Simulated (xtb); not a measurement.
Run report: BSi2PNH9, geometry relaxation (part 1 of 2)

- system: BSi2PNH9, SMILES BN([SiH3])[SiH2]P
- method: GFN2-xTB (xtb 6.7.1)

The geometry comes from this level: GFN2-xTB.

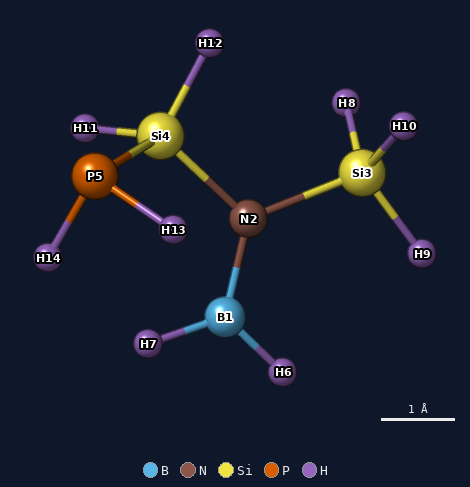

**Figure 1.** The input geometry (ball-and-stick view, seen at a tilt; atoms are numbered from 1 in the order of the input). Bond lengths as drawn: B–H 1.17 Å, B–N 1.41 Å, H–P 1.38 to 1.39 Å, H–Si 1.46 to 1.47 Å, N–Si 1.76 Å and P–Si 2.24 Å.

**Input file (input.xyz)**
```
14

B     -1.10522    -0.46960     1.10158
N      0.05100    -0.43299     0.30280
Si     1.61693    -0.99072     0.88275
Si    -0.05276     0.16629    -1.35188
P     -0.98606     2.19928    -1.51584
H     -1.04798    -0.88026     2.19644
H     -2.12435    -0.07963     0.66696
H      2.03894    -2.07970    -0.00148
H      1.45827    -1.44546     2.25871
H      2.54307     0.14276     0.80194
H     -0.81510    -0.80476    -2.14279
H      1.32143     0.27594    -1.84764
H     -0.65010     2.59999    -0.23229
H     -2.24805     1.79884    -1.11925
```

Run as:
```bash
xtb input.xyz -o vtight --gfn 2 -P 1 > input.out 2> xtb.err
```

**Log**
```
* xtb version 6.7.1
   ID    Z sym.   atoms
    1    5 B      1
    2    7 N      2
    3   14 Si     3, 4
    4   15 P      5
    5    1 H      6-14

           -------------------------------------------------
          |                Calculation Setup                |
           -------------------------------------------------

          program call               : xtb input.xyz -o vtight --gfn 2 -P 1
          coordinate file            : input.xyz
          omp threads                :                     1

           -------------------------------------------------
          |                 G F N 2 - x T B                 |
           -------------------------------------------------

      * Hamiltonian:
        H0-scaling (s, p, d)           1.850000    2.230000    2.230000
        zeta-weighting                 0.500000
      * Dispersion:
        s8                             2.700000
        a1                             0.520000
        a2                             5.000000
        s9                             5.000000
      * Repulsion:
        kExp                           1.500000    1.000000
        rExp                           1.000000
      * Coulomb:
        alpha                          2.000000
        third order                    shell-resolved
        anisotropic                    true
        a3                             3.000000
        a5                             4.000000
        cn-shift                       1.200000
        cn-exp                         4.000000
        max-rad                        5.000000

          ...................................................
          :                      SETUP                      :
          :.................................................:
          :  # basis functions                  47          :
          :  # atomic orbitals                  44          :
          :  # shells                           22          :
          :  # electrons                        30          :
          :  max. iterations                   250          :
          :  Hamiltonian                  GFN2-xTB          :
          :  restarted?                      false          :
          :  GBSA solvation                  false          :
          :  PC potential                    false          :
          :  electronic temp.          300.0000000     K    :
          :  accuracy                    1.0000000          :
          :  -> integral cutoff          0.2500000E+02      :
          :  -> integral neglect         0.1000000E-07      :
          :  -> SCF convergence          0.1000000E-05 Eh   :
          :  -> wf. convergence          0.1000000E-03 e    :
          :  Broyden damping             0.4000000          :
          :  net charge                          0          :
          :  unpaired electrons                  0          :
          ...................................................

 iter      E             dE          RMSdq      gap      omega  full diag
   1    -14.6638669 -0.146639E+02  0.863E+00    4.00       0.0  T
   2    -14.9113812 -0.247514E+00  0.573E+00    3.62       1.0  T
   3    -14.9212876 -0.990645E-02  0.355E+00    4.24       1.0  T
   4    -14.9057288  0.155588E-01  0.189E+00    3.82       1.0  T
   5    -14.9299526 -0.242238E-01  0.531E-01    4.35       1.0  T
   6    -14.9302767 -0.324186E-03  0.393E-01    4.32       1.0  T
   7    -14.9305486 -0.271820E-03  0.120E-01    4.30       1.0  T
   8    -14.9305499 -0.137821E-05  0.662E-02    4.29       1.0  T
   9    -14.9305645 -0.145933E-04  0.255E-02    4.30       1.0  T
  10    -14.9305652 -0.651461E-06  0.153E-02    4.30       1.7  T
  11    -14.9305655 -0.340292E-06  0.570E-03    4.30       4.7  T
  12    -14.9305655 -0.153801E-07  0.169E-03    4.30      15.8  T
  13    -14.9305655 -0.152663E-08  0.123E-03    4.30      21.7  T
  14    -14.9305655 -0.643423E-08  0.299E-04    4.30      89.3  T
  15    -14.9305655 -0.160490E-09  0.150E-04    4.30     178.7  T

   *** convergence criteria satisfied after 15 iterations ***

         #    Occupation            Energy/Eh            Energy/eV
      -------------------------------------------------------------
         1        2.0000           -0.7628600             -20.7585
       ...           ...                  ...                  ...
         9        2.0000           -0.4480641             -12.1924
        10        2.0000           -0.4394480             -11.9580
        11        2.0000           -0.4336625             -11.8006
        12        2.0000           -0.4270748             -11.6213
        13        2.0000           -0.4140096             -11.2658
        14        2.0000           -0.4044365             -11.0053
        15        2.0000           -0.3796872             -10.3318 (HOMO)
        16                         -0.2215586              -6.0289 (LUMO)
        17                         -0.2118035              -5.7635
        18                         -0.2069244              -5.6307
        19                         -0.1936253              -5.2688
        20                         -0.1802545              -4.9050
       ...                                ...                  ...
        44                          1.0391239              28.2760
      -------------------------------------------------------------
                  HL-Gap            0.1581287 Eh            4.3029 eV
             Fermi-level           -0.3006229 Eh           -8.1804 eV

 SCC (total)                   0 d,  0 h,  0 min,  0.027 sec
 SCC setup                      ...        0 min,  0.000 sec (  0.770%)
 Dispersion                     ...        0 min,  0.000 sec (  0.448%)
 classical contributions        ...        0 min,  0.000 sec (  0.150%)
 integral evaluation            ...        0 min,  0.004 sec ( 13.392%)
 iterations                     ...        0 min,  0.015 sec ( 56.237%)
 molecular gradient             ...        0 min,  0.008 sec ( 28.080%)
 printout                       ...        0 min,  0.000 sec (  0.800%)

         :::::::::::::::::::::::::::::::::::::::::::::::::::::
         ::                     SUMMARY                     ::
         :::::::::::::::::::::::::::::::::::::::::::::::::::::
         :: total energy             -14.791313501284 Eh    ::
         :: gradient norm              0.000188684619 Eh/a0 ::
         :: HOMO-LUMO gap              4.302900011775 eV    ::
         ::.................................................::
         :: SCC energy               -14.930535108057 Eh    ::
         :: -> isotropic ES            0.061493129323 Eh    ::
         :: -> anisotropic ES          0.004649114817 Eh    ::
         :: -> anisotropic XC          0.003234218667 Eh    ::
         :: -> dispersion             -0.011978239140 Eh    ::
         :: repulsion energy           0.139221606774 Eh    ::
         :: add. restraining           0.000000000000 Eh    ::
         :: total charge              -0.000000000000 e     ::
         :::::::::::::::::::::::::::::::::::::::::::::::::::::

      -----------------------------------------------------------
     |                   =====================                   |
     |                        A N C O P T                        |
     |                   =====================                   |
     |               Approximate Normal Coordinate               |
     |                Rational Function Optimizer                |
      -----------------------------------------------------------
      -----------------------------------------------------------
     |                   =====================                   |
     |                        A N C O P T                        |
     |                   =====================                   |
     |               Approximate Normal Coordinate               |
     |                Rational Function Optimizer                |
      -----------------------------------------------------------

          ...................................................
          :                      SETUP                      :
          :.................................................:
          :   optimization level         verytight          :
          :   max. optcycles                   280          :
          :   ANC micro-cycles                  20          :
          :   degrees of freedom                36          :
          :.................................................:
          :   RF solver                   davidson          :
          :   write xtbopt.log                true          :
          :   linear?                        false          :
          :   energy convergence         0.1000000E-06 Eh   :
          :   grad. convergence          0.2000000E-03 Eh/α :
          :   maxmium RF displ.          1.0000000          :
          :   Hlow (freq-cutoff)         0.1000000E-01      :
          :   Hmax (freq-cutoff)         5.0000000          :
          :   S6 in model hess.         20.0000000          :
          ...................................................

generating ANC from exact Hessian ...
Using Lindh-Hessian (1995)
 Shifting diagonal of input Hessian by    9.9153756817536246E-003
 Lowest  eigenvalues of input Hessian
    0.000000    0.000000    0.000000    0.000000    0.000000    0.000000
    0.010000    0.010545    0.011147    0.011955    0.012584    0.013640
    0.014532    0.015378    0.016858    0.018392    0.022753    0.028807
 Highest eigenvalues
    0.683224    0.698880    0.726238    0.929310    1.320813    1.513756

........................................................................
.............................. CYCLE    1 ..............................
........................................................................

 iter      E             dE          RMSdq      gap      omega  full diag
   1    -14.9305655 -0.149306E+02  0.613E-05    4.30       0.0  T
   2    -14.9305655 -0.259526E-11  0.317E-05    4.30     842.3  T
   3    -14.9305655  0.339284E-12  0.272E-05    4.30     984.1  T
     SCC iter.                  ...        0 min,  0.004 sec
     gradient                   ...        0 min,  0.008 sec
 * total energy  :   -14.7913135 Eh     change       -0.3153922E-10 Eh
   gradient norm :     0.0001886 Eh/α   predicted     0.0000000E+00 (-100.00%)
   displ. norm   :     0.0101529 α      lambda       -0.6650351E-06
   maximum displ.:     0.0063891 α      in ANC's #3, #4, #1, ...

   *** GEOMETRY OPTIMIZATION CONVERGED AFTER 1 ITERATIONS ***

------------------------------------------------------------------------
 total energy gain   :        -0.0000000 Eh       -0.0000 kcal/mol
 total RMSD          :         0.0000000 a0        0.0000 Å
 total power (kW/mol):        -0.0000001 (step)   -0.0000 (real)
------------------------------------------------------------------------

 ANCopt (total)                0 d,  0 h,  0 min,  0.020 sec
 optimizer setup                ...        0 min,  0.000 sec (  0.621%)
 model hessian                  ...        0 min,  0.003 sec ( 13.907%)
 ANC generation                 ...        0 min,  0.001 sec (  2.697%)
 coordinate transformation      ...        0 min,  0.000 sec (  0.150%)
 single point calculation       ...        0 min,  0.016 sec ( 79.363%)
 optimization log               ...        0 min,  0.000 sec (  0.661%)
 hessian update                 ...        0 min,  0.000 sec (  0.013%)
 rational function              ...        0 min,  0.000 sec (  1.722%)

================
 final structure:
================
14
 xtb: 6.7.1
B           -1.10522000000000       -0.46960000000000        1.10158000000000
N            0.05100000000000       -0.43299000000000        0.30280000000000
Si           1.61693000000000       -0.99072000000000        0.88275000000000
Si          -0.05276000000000        0.16629000000000       -1.35188000000000
P           -0.98606000000000        2.19928000000000       -1.51584000000000
H           -1.04798000000000       -0.88026000000000        2.19644000000000
H           -2.12435000000000       -0.07963000000000        0.66696000000000
H            2.03894000000000       -2.07970000000000       -0.00148000000000
H            1.45827000000000       -1.44546000000000        2.25871000000000
H            2.54307000000000        0.14276000000000        0.80194000000000
H           -0.81510000000000       -0.80476000000000       -2.14279000000000
H            1.32143000000000        0.27594000000000       -1.84764000000000
H           -0.65010000000000        2.59999000000000       -0.23229000000000
H           -2.24805000000000        1.79884000000000       -1.11925000000000

 Bond Distances (Angstroems)
 ---------------------------
B1-N2=1.4058         B1-H6=1.1707         B1-H7=1.1746         N2-B1=1.4058         N2-Si3=1.7606        N2-Si4=1.7629
Si3-N2=1.7606        Si3-H8=1.4649        Si3-H9=1.4578        Si3-H10=1.4660       Si4-N2=1.7629        Si4-P5=2.2430
Si4-H11=1.4662       Si4-H12=1.4650       P5-Si4=2.2430        P5-H13=1.3860        P5-H14=1.3821        H6-B1=1.1707
H7-B1=1.1746         H8-Si3=1.4649        H9-Si3=1.4578        H10-Si3=1.4660       H11-Si4=1.4662       H12-Si4=1.4650
H13-P5=1.3860        H14-P5=1.3821
 B  H  Rav=1.1727 sigma=0.0019  Rmin=1.1707  Rmax=1.1746     2
 N  B  Rav=1.4058 sigma=0.0000  Rmin=1.4058  Rmax=1.4058     1
 Si H  Rav=1.4640 sigma=0.0031  Rmin=1.4578  Rmax=1.4662     5
 Si N  Rav=1.7617 sigma=0.0012  Rmin=1.7606  Rmax=1.7629     2
 P  H  Rav=1.3840 sigma=0.0019  Rmin=1.3821  Rmax=1.3860     2
 P  Si Rav=2.2430 sigma=0.0000  Rmin=2.2430  Rmax=2.2430     1

 selected bond angles (degree)
```

Cost: the xtb run behind this (14 atoms in its input) took 0.13 s on one thread of Intel Xeon at 2.5 GHz (Skylake/Cascade Lake). The host was shared with other jobs.
